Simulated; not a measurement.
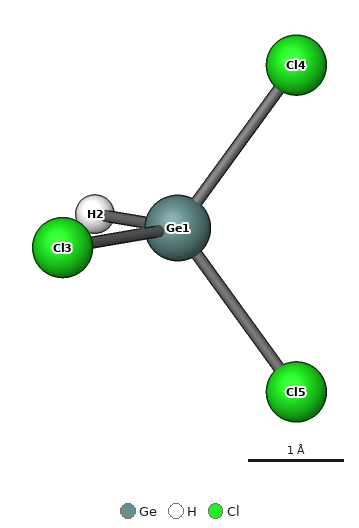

The input geometry (ball-and-stick view, seen at a tilt; atoms are numbered from 1 in the order of the input). Sticks mark near contacts. Bond lengths as drawn: Cl–Ge 2.14 Å and Ge–H 1.53 Å.

# Molecular dynamics, with input and output: GeHCl₃ (part 1 of 6)

- system: GeHCl₃
- method: RKS PBE0-D4/def2-SVP

It belongs to a series of runs on one base structure; here: dynamics from the start. Figures and captions count atoms from 1; the log counts them from 0 in places.

Input:
```yaml
crystal:
  periodic: [false, false, false]
  atoms:
    - { symbol: Ge, position_ang: [0.00047, 0.0, 0.01118] }
    - { symbol: H, position_ang: [0.000143, 0.0, 1.536755] }
    - { symbol: Cl, position_ang: [2.00014, 0.0, -0.738396] }
    - { symbol: Cl, position_ang: [-0.999226, 1.731658, -0.73872] }
    - { symbol: Cl, position_ang: [-0.999226, -1.731658, -0.73872] }
basis:
  gaussian: { orbitals: def2-SVP }
hamiltonian:
  xc: pbe0
  dispersion: d4
md:
  timestep: 0.5
  n_steps: 250
  ensemble: nvt_nose_hoover
  temperature: 700.0
  initial_velocities: maxwell_boltzmann
  seed: 654703
  nose_hoover: { tau: 50.0, chain_length: 5 }
  temperature_schedule:
    - { n_steps: 62, end_temperature: 700.0 }
    - { n_steps: 188, end_temperature: 175.0 }
```

Machine: 2 threads of Arm Neoverse V2, 24 GiB of memory available, shared host.

Run as:
```bash
dft run input.yaml --threads 2 --pin off --max-ram 3072MiB --backend cpu --events-out ev --progress --plain --runs-dir out
```

Output:
```
Engine: dft, aarch64-unknown-linux-gnu
Functional definition: PBE0
  parameter a = 0.25
  parameter kappa = 0.804
  parameter beta = 0.06672455060314922
  exchange = (1 - a)*pbe_x(kappa = kappa, mu = beta*pi^2/3) + a*exact_x
  correlation = pbe_c(beta = beta)
899 factors; integrals over basis functions are off by at most 2.4e-4 eV
mean field evaluation 1: about -94066.7596 eV, gradient 2.2e1 eV
mean field evaluation 2: about -94066.1401 eV, gradient 2.9e1 eV
mean field evaluation 4: about -94067.6401 eV, gradient 3.0e-1 eV
mean field evaluation 8: about -94067.6512 eV, gradient 1.3e-2 eV
mean field -94067.65118071 eV, -3456.9224195470 hartree, gradient 1.9e-5 eV, S^2 0.000000; 0 other end points of the search recorded, 0 dependent functions left out
the calculation of the forces begins
reference -94067.65120114 eV, -3456.9224202978 hartree; 42, 42 occupied and 49, 49 virtual orbitals, 899 factors
md step     0: t =     0.00 fs  T =   700.0 K (target 700.0 K)  F+E_penalty+E_count = -94067.80593427 eV  E_kin = 0.271446 eV  conserved = -94067.53448827 eV  (26 SCF iters)
these checks for a lower state are left out or cut short: starts, cluster_reference, orbital_swaps, neighbouring_geometries, increment
899 factors; integrals over basis functions are off by at most 2.4e-4 eV
mean field evaluation 16: about -94067.6391 eV, gradient 3.5e-1 eV
mean field -94067.65063585 eV, -3456.9223995236 hartree, gradient 9.1e-6 eV, S^2 0.000000; 0 other end points of the search recorded, 0 dependent functions left out
the calculation of the forces begins
reference -94067.65065627 eV, -3456.9224002741 hartree; 42, 42 occupied and 49, 49 virtual orbitals, 899 factors
md step     1: t =     0.50 fs  T =   698.9 K (target 700.0 K)  F+E_penalty+E_count = -94067.80548897 eV  E_kin = 0.271002 eV  conserved = -94067.53448694 eV  (23 SCF iters, 3 dispersion substeps)
[... from here on the SCF iterations and repeated set-up lines of each step are left out, up to the last step ...]
md step     2: t =     1.00 fs  T =   695.8 K (target 700.0 K)  F+E_penalty+E_count = -94067.80428919 eV  E_kin = 0.269807 eV  conserved = -94067.53448249 eV  (23 SCF iters, 3 dispersion substeps)
md step     3: t =     1.50 fs  T =   690.9 K (target 700.0 K)  F+E_penalty+E_count = -94067.80240361 eV  E_kin = 0.267928 eV  conserved = -94067.53447610 eV  (23 SCF iters, 3 dispersion substeps)
md step     4: t =     2.00 fs  T =   684.6 K (target 700.0 K)  F+E_penalty+E_count = -94067.79993459 eV  E_kin = 0.265468 eV  conserved = -94067.53446872 eV  (23 SCF iters, 3 dispersion substeps)
md step     5: t =     2.50 fs  T =   677.0 K (target 700.0 K)  F+E_penalty+E_count = -94067.79700131 eV  E_kin = 0.262544 eV  conserved = -94067.53446150 eV  (23 SCF iters, 3 dispersion substeps)
md step     6: t =     3.00 fs  T =   668.6 K (target 700.0 K)  F+E_penalty+E_count = -94067.79371930 eV  E_kin = 0.259272 eV  conserved = -94067.53445579 eV  (23 SCF iters, 3 dispersion substeps)
md step     7: t =     3.50 fs  T =   659.5 K (target 700.0 K)  F+E_penalty+E_count = -94067.79018028 eV  E_kin = 0.255742 eV  conserved = -94067.53445254 eV  (23 SCF iters, 3 dispersion substeps)
md step     8: t =     4.00 fs  T =   649.9 K (target 700.0 K)  F+E_penalty+E_count = -94067.78643775 eV  E_kin = 0.252009 eV  conserved = -94067.53445212 eV  (23 SCF iters, 3 dispersion substeps)
md step     9: t =     4.50 fs  T =   639.8 K (target 700.0 K)  F+E_penalty+E_count = -94067.78250083 eV  E_kin = 0.248083 eV  conserved = -94067.53445429 eV  (23 SCF iters, 3 dispersion substeps)
md step    10: t =     5.00 fs  T =   629.0 K (target 700.0 K)  F+E_penalty+E_count = -94067.77833810 eV  E_kin = 0.243933 eV  conserved = -94067.53445823 eV  (23 SCF iters, 3 dispersion substeps)
md step    11: t =     5.50 fs  T =   617.6 K (target 700.0 K)  F+E_penalty+E_count = -94067.77389016 eV  E_kin = 0.239501 eV  conserved = -94067.53446275 eV  (23 SCF iters, 3 dispersion substeps)
md step    12: t =     6.00 fs  T =   605.3 K (target 700.0 K)  F+E_penalty+E_count = -94067.76908812 eV  E_kin = 0.234722 eV  conserved = -94067.53446648 eV  (23 SCF iters, 3 dispersion substeps)
md step    13: t =     6.50 fs  T =   591.9 K (target 700.0 K)  F+E_penalty+E_count = -94067.76387416 eV  E_kin = 0.229538 eV  conserved = -94067.53446844 eV  (23 SCF iters, 3 dispersion substeps)
md step    14: t =     7.00 fs  T =   577.4 K (target 700.0 K)  F+E_penalty+E_count = -94067.75821872 eV  E_kin = 0.223922 eV  conserved = -94067.53446771 eV  (23 SCF iters, 3 dispersion substeps)
md step    15: t =     7.50 fs  T =   561.9 K (target 700.0 K)  F+E_penalty+E_count = -94067.75213312 eV  E_kin = 0.217886 eV  conserved = -94067.53446422 eV  (23 SCF iters, 3 dispersion substeps)
md step    16: t =     8.00 fs  T =   545.4 K (target 700.0 K)  F+E_penalty+E_count = -94067.74567320 eV  E_kin = 0.211484 eV  conserved = -94067.53445810 eV  (23 SCF iters, 3 dispersion substeps)
md step    17: t =     8.50 fs  T =   528.2 K (target 700.0 K)  F+E_penalty+E_count = -94067.73893614 eV  E_kin = 0.204816 eV  conserved = -94067.53445002 eV  (22 SCF iters, 3 dispersion substeps)
md step    18: t =     9.00 fs  T =   510.6 K (target 700.0 K)  F+E_penalty+E_count = -94067.73205020 eV  E_kin = 0.198007 eV  conserved = -94067.53444090 eV  (22 SCF iters, 3 dispersion substeps)
md step    19: t =     9.50 fs  T =   493.1 K (target 700.0 K)  F+E_penalty+E_count = -94067.72516011 eV  E_kin = 0.191203 eV  conserved = -94067.53443163 eV  (22 SCF iters, 3 dispersion substeps)
md step    20: t =    10.00 fs  T =   475.9 K (target 700.0 K)  F+E_penalty+E_count = -94067.71841126 eV  E_kin = 0.184548 eV  conserved = -94067.53442349 eV  (22 SCF iters, 3 dispersion substeps)
md step    21: t =    10.50 fs  T =   459.5 K (target 700.0 K)  F+E_penalty+E_count = -94067.71193311 eV  E_kin = 0.178170 eV  conserved = -94067.53441715 eV  (22 SCF iters, 3 dispersion substeps)
md step    22: t =    11.00 fs  T =   444.0 K (target 700.0 K)  F+E_penalty+E_count = -94067.70582673 eV  E_kin = 0.172171 eV  conserved = -94067.53441307 eV  (26 SCF iters, 3 dispersion substeps)
md step    23: t =    11.50 fs  T =   429.7 K (target 700.0 K)  F+E_penalty+E_count = -94067.70015625 eV  E_kin = 0.166614 eV  conserved = -94067.53441163 eV  (22 SCF iters, 3 dispersion substeps)
md step    24: t =    12.00 fs  T =   416.5 K (target 700.0 K)  F+E_penalty+E_count = -94067.69494503 eV  E_kin = 0.161524 eV  conserved = -94067.53441261 eV  (22 SCF iters, 3 dispersion substeps)
md step    25: t =    12.50 fs  T =   404.6 K (target 700.0 K)  F+E_penalty+E_count = -94067.69017811 eV  E_kin = 0.156885 eV  conserved = -94067.53441555 eV  (22 SCF iters, 3 dispersion substeps)
md step    26: t =    13.00 fs  T =   393.7 K (target 700.0 K)  F+E_penalty+E_count = -94067.68580975 eV  E_kin = 0.152654 eV  conserved = -94067.53441968 eV  (22 SCF iters, 3 dispersion substeps)
md step    27: t =    13.50 fs  T =   383.6 K (target 700.0 K)  F+E_penalty+E_count = -94067.68177554 eV  E_kin = 0.148766 eV  conserved = -94067.53442426 eV  (22 SCF iters, 3 dispersion substeps)
md step    28: t =    14.00 fs  T =   374.3 K (target 700.0 K)  F+E_penalty+E_count = -94067.67800655 eV  E_kin = 0.145154 eV  conserved = -94067.53442791 eV  (22 SCF iters, 3 dispersion substeps)
md step    29: t =    14.50 fs  T =   365.6 K (target 700.0 K)  F+E_penalty+E_count = -94067.67444619 eV  E_kin = 0.141763 eV  conserved = -94067.53442996 eV  (22 SCF iters, 3 dispersion substeps)
md step    30: t =    15.00 fs  T =   357.3 K (target 700.0 K)  F+E_penalty+E_count = -94067.67106345 eV  E_kin = 0.138561 eV  conserved = -94067.53442972 eV  (22 SCF iters, 3 dispersion substeps)
md step    31: t =    15.50 fs  T =   349.6 K (target 700.0 K)  F+E_penalty+E_count = -94067.66786291 eV  E_kin = 0.135554 eV  conserved = -94067.53442702 eV  (22 SCF iters, 3 dispersion substeps)
md step    32: t =    16.00 fs  T =   342.4 K (target 700.0 K)  F+E_penalty+E_count = -94067.66488790 eV  E_kin = 0.132785 eV  conserved = -94067.53442213 eV  (22 SCF iters, 3 dispersion substeps)
md step    33: t =    16.50 fs  T =   336.1 K (target 700.0 K)  F+E_penalty+E_count = -94067.66221592 eV  E_kin = 0.130330 eV  conserved = -94067.53441594 eV  (22 SCF iters, 3 dispersion substeps)
md step    34: t =    17.00 fs  T =   330.8 K (target 700.0 K)  F+E_penalty+E_count = -94067.65994587 eV  E_kin = 0.128288 eV  conserved = -94067.53440944 eV  (22 SCF iters, 3 dispersion substeps)
md step    35: t =    17.50 fs  T =   326.9 K (target 700.0 K)  F+E_penalty+E_count = -94067.65818001 eV  E_kin = 0.126760 eV  conserved = -94067.53440407 eV  (22 SCF iters, 3 dispersion substeps)
md step    36: t =    18.00 fs  T =   324.5 K (target 700.0 K)  F+E_penalty+E_count = -94067.65700261 eV  E_kin = 0.125831 eV  conserved = -94067.53440107 eV  (22 SCF iters, 3 dispersion substeps)
md step    37: t =    18.50 fs  T =   323.8 K (target 700.0 K)  F+E_penalty+E_count = -94067.65646064 eV  E_kin = 0.125547 eV  conserved = -94067.53440129 eV  (22 SCF iters, 3 dispersion substeps)
md step    38: t =    19.00 fs  T =   324.7 K (target 700.0 K)  F+E_penalty+E_count = -94067.65655061 eV  E_kin = 0.125906 eV  conserved = -94067.53440498 eV  (22 SCF iters, 3 dispersion substeps)
md step    39: t =    19.50 fs  T =   327.1 K (target 700.0 K)  F+E_penalty+E_count = -94067.65722101 eV  E_kin = 0.126852 eV  conserved = -94067.53441813 eV  (22 SCF iters, 3 dispersion substeps)
md step    40: t =    20.00 fs  T =   330.8 K (target 700.0 K)  F+E_penalty+E_count = -94067.65835296 eV  E_kin = 0.128281 eV  conserved = -94067.53442694 eV  (22 SCF iters, 3 dispersion substeps)
md step    41: t =    20.50 fs  T =   335.4 K (target 700.0 K)  F+E_penalty+E_count = -94067.65981375 eV  E_kin = 0.130058 eV  conserved = -94067.53443629 eV  (22 SCF iters, 3 dispersion substeps)
md step    42: t =    21.00 fs  T =   340.5 K (target 700.0 K)  F+E_penalty+E_count = -94067.66145311 eV  E_kin = 0.132033 eV  conserved = -94067.53444504 eV  (22 SCF iters, 3 dispersion substeps)
md step    43: t =    21.50 fs  T =   345.7 K (target 700.0 K)  F+E_penalty+E_count = -94067.66313106 eV  E_kin = 0.134070 eV  conserved = -94067.53445195 eV  (22 SCF iters, 3 dispersion substeps)
md step    44: t =    22.00 fs  T =   350.9 K (target 700.0 K)  F+E_penalty+E_count = -94067.66473705 eV  E_kin = 0.136058 eV  conserved = -94067.53445607 eV  (22 SCF iters, 3 dispersion substeps)
md step    45: t =    22.50 fs  T =   355.7 K (target 700.0 K)  F+E_penalty+E_count = -94067.66620301 eV  E_kin = 0.137930 eV  conserved = -94067.53445732 eV  (22 SCF iters, 3 dispersion substeps)
md step    46: t =    23.00 fs  T =   360.2 K (target 700.0 K)  F+E_penalty+E_count = -94067.66750706 eV  E_kin = 0.139663 eV  conserved = -94067.53445588 eV  (25 SCF iters, 3 dispersion substeps)
md step    47: t =    23.50 fs  T =   364.3 K (target 700.0 K)  F+E_penalty+E_count = -94067.66866987 eV  E_kin = 0.141279 eV  conserved = -94067.53445243 eV  (22 SCF iters, 3 dispersion substeps)
md step    48: t =    24.00 fs  T =   368.3 K (target 700.0 K)  F+E_penalty+E_count = -94067.66974388 eV  E_kin = 0.142827 eV  conserved = -94067.53444785 eV  (22 SCF iters, 3 dispersion substeps)
md step    49: t =    24.50 fs  T =   372.3 K (target 700.0 K)  F+E_penalty+E_count = -94067.67079860 eV  E_kin = 0.144378 eV  conserved = -94067.53444339 eV  (22 SCF iters, 3 dispersion substeps)
md step    50: t =    25.00 fs  T =   376.5 K (target 700.0 K)  F+E_penalty+E_count = -94067.67190324 eV  E_kin = 0.145998 eV  conserved = -94067.53443983 eV  (22 SCF iters, 3 dispersion substeps)
md step    51: t =    25.50 fs  T =   381.0 K (target 700.0 K)  F+E_penalty+E_count = -94067.67311162 eV  E_kin = 0.147743 eV  conserved = -94067.53443817 eV  (22 SCF iters, 3 dispersion substeps)
md step    52: t =    26.00 fs  T =   385.9 K (target 700.0 K)  F+E_penalty+E_count = -94067.67444862 eV  E_kin = 0.149638 eV  conserved = -94067.53443875 eV  (22 SCF iters, 3 dispersion substeps)
md step    53: t =    26.50 fs  T =   391.1 K (target 700.0 K)  F+E_penalty+E_count = -94067.67590261 eV  E_kin = 0.151670 eV  conserved = -94067.53444178 eV  (22 SCF iters, 3 dispersion substeps)
md step    54: t =    27.00 fs  T =   396.6 K (target 700.0 K)  F+E_penalty+E_count = -94067.67742261 eV  E_kin = 0.153792 eV  conserved = -94067.53444715 eV  (22 SCF iters, 3 dispersion substeps)
md step    55: t =    27.50 fs  T =   402.1 K (target 700.0 K)  F+E_penalty+E_count = -94067.67892117 eV  E_kin = 0.155915 eV  conserved = -94067.53445404 eV  (22 SCF iters, 3 dispersion substeps)
md step    56: t =    28.00 fs  T =   407.3 K (target 700.0 K)  F+E_penalty+E_count = -94067.68028426 eV  E_kin = 0.157928 eV  conserved = -94067.53446185 eV  (22 SCF iters, 3 dispersion substeps)
md step    57: t =    28.50 fs  T =   411.8 K (target 700.0 K)  F+E_penalty+E_count = -94067.68138387 eV  E_kin = 0.159702 eV  conserved = -94067.53446937 eV  (22 SCF iters, 3 dispersion substeps)
md step    58: t =    29.00 fs  T =   415.5 K (target 700.0 K)  F+E_penalty+E_count = -94067.68209549 eV  E_kin = 0.161114 eV  conserved = -94067.53447555 eV  (22 SCF iters, 3 dispersion substeps)
md step    59: t =    29.50 fs  T =   417.9 K (target 700.0 K)  F+E_penalty+E_count = -94067.68231542 eV  E_kin = 0.162059 eV  conserved = -94067.53447938 eV  (22 SCF iters, 3 dispersion substeps)
md step    60: t =    30.00 fs  T =   419.0 K (target 700.0 K)  F+E_penalty+E_count = -94067.68197689 eV  E_kin = 0.162469 eV  conserved = -94067.53448015 eV  (22 SCF iters, 3 dispersion substeps)
md step    61: t =    30.50 fs  T =   418.6 K (target 700.0 K)  F+E_penalty+E_count = -94067.68106131 eV  E_kin = 0.162324 eV  conserved = -94067.53447760 eV  (22 SCF iters, 3 dispersion substeps)
md step    62: t =    31.00 fs  T =   416.9 K (target 700.0 K)  F+E_penalty+E_count = -94067.67960259 eV  E_kin = 0.161654 eV  conserved = -94067.53447201 eV  (22 SCF iters, 3 dispersion substeps)
md step    63: t =    31.50 fs  T =   414.0 K (target 698.6 K)  F+E_penalty+E_count = -94067.67768253 eV  E_kin = 0.160539 eV  conserved = -94067.53446414 eV  (22 SCF iters, 3 dispersion substeps)
md step    64: t =    32.00 fs  T =   410.3 K (target 695.8 K)  F+E_penalty+E_count = -94067.67541787 eV  E_kin = 0.159092 eV  conserved = -94067.53445547 eV  (22 SCF iters, 3 dispersion substeps)
md step    65: t =    32.50 fs  T =   406.0 K (target 693.0 K)  F+E_penalty+E_count = -94067.67293935 eV  E_kin = 0.157440 eV  conserved = -94067.53444744 eV  (22 SCF iters, 3 dispersion substeps)
md step    66: t =    33.00 fs  T =   401.5 K (target 690.2 K)  F+E_penalty+E_count = -94067.67036842 eV  E_kin = 0.155704 eV  conserved = -94067.53444170 eV  (22 SCF iters, 3 dispersion substeps)
md step    67: t =    33.50 fs  T =   397.1 K (target 687.4 K)  F+E_penalty+E_count = -94067.66779374 eV  E_kin = 0.153969 eV  conserved = -94067.53443885 eV  (22 SCF iters, 3 dispersion substeps)
md step    68: t =    34.00 fs  T =   392.7 K (target 684.6 K)  F+E_penalty+E_count = -94067.66525608 eV  E_kin = 0.152278 eV  conserved = -94067.53443949 eV  (22 SCF iters, 3 dispersion substeps)
md step    69: t =    34.50 fs  T =   388.4 K (target 681.8 K)  F+E_penalty+E_count = -94067.66274096 eV  E_kin = 0.150615 eV  conserved = -94067.53444330 eV  (25 SCF iters, 3 dispersion substeps)
md step    70: t =    35.00 fs  T =   384.0 K (target 679.1 K)  F+E_penalty+E_count = -94067.66018377 eV  E_kin = 0.148917 eV  conserved = -94067.53444943 eV  (22 SCF iters, 3 dispersion substeps)
md step    71: t =    35.50 fs  T =   379.3 K (target 676.3 K)  F+E_penalty+E_count = -94067.65748441 eV  E_kin = 0.147085 eV  conserved = -94067.53445621 eV  (22 SCF iters, 3 dispersion substeps)
md step    72: t =    36.00 fs  T =   373.9 K (target 673.5 K)  F+E_penalty+E_count = -94067.65452968 eV  E_kin = 0.145005 eV  conserved = -94067.53446217 eV  (22 SCF iters, 3 dispersion substeps)
md step    73: t =    36.50 fs  T =   367.7 K (target 670.7 K)  F+E_penalty+E_count = -94067.65121677 eV  E_kin = 0.142574 eV  conserved = -94067.53446611 eV  (22 SCF iters, 3 dispersion substeps)
md step    74: t =    37.00 fs  T =   360.3 K (target 667.9 K)  F+E_penalty+E_count = -94067.64747349 eV  E_kin = 0.139719 eV  conserved = -94067.53446689 eV  (22 SCF iters, 3 dispersion substeps)
md step    75: t =    37.50 fs  T =   351.8 K (target 665.1 K)  F+E_penalty+E_count = -94067.64327349 eV  E_kin = 0.136410 eV  conserved = -94067.53446481 eV  (22 SCF iters, 3 dispersion substeps)
md step    76: t =    38.00 fs  T =   342.1 K (target 662.3 K)  F+E_penalty+E_count = -94067.63863971 eV  E_kin = 0.132665 eV  conserved = -94067.53445984 eV  (22 SCF iters, 3 dispersion substeps)
md step    77: t =    38.50 fs  T =   331.5 K (target 659.5 K)  F+E_penalty+E_count = -94067.63364157 eV  E_kin = 0.128552 eV  conserved = -94067.53445246 eV  (22 SCF iters, 3 dispersion substeps)
md step    78: t =    39.00 fs  T =   320.2 K (target 656.7 K)  F+E_penalty+E_count = -94067.62838461 eV  E_kin = 0.124172 eV  conserved = -94067.53444418 eV  (22 SCF iters, 3 dispersion substeps)
md step    79: t =    39.50 fs  T =   308.5 K (target 653.9 K)  F+E_penalty+E_count = -94067.62299294 eV  E_kin = 0.119644 eV  conserved = -94067.53443583 eV  (23 SCF iters, 3 dispersion substeps)
md step    80: t =    40.00 fs  T =   296.8 K (target 651.1 K)  F+E_penalty+E_count = -94067.61759216 eV  E_kin = 0.115093 eV  conserved = -94067.53442845 eV  (23 SCF iters, 3 dispersion substeps)
md step    81: t =    40.50 fs  T =   285.3 K (target 648.3 K)  F+E_penalty+E_count = -94067.61229217 eV  E_kin = 0.110627 eV  conserved = -94067.53442321 eV  (23 SCF iters, 3 dispersion substeps)
md step    82: t =    41.00 fs  T =   274.2 K (target 645.5 K)  F+E_penalty+E_count = -94067.60717200 eV  E_kin = 0.106324 eV  conserved = -94067.53442054 eV  (23 SCF iters, 3 dispersion substeps)
md step    83: t =    41.50 fs  T =   263.6 K (target 642.8 K)  F+E_penalty+E_count = -94067.60227092 eV  E_kin = 0.102224 eV  conserved = -94067.53442064 eV  (23 SCF iters, 3 dispersion substeps)
md step    84: t =    42.00 fs  T =   253.6 K (target 640.0 K)  F+E_penalty+E_count = -94067.59758462 eV  E_kin = 0.098323 eV  conserved = -94067.53442331 eV  (23 SCF iters, 3 dispersion substeps)
```

Run time: the PBE0-D4/def2-SVP dynamics run behind this (5 atoms in its input) took 7.1 min (wall time) on 2 threads of Arm Neoverse V2. The machine was shared, and the program was a development build.
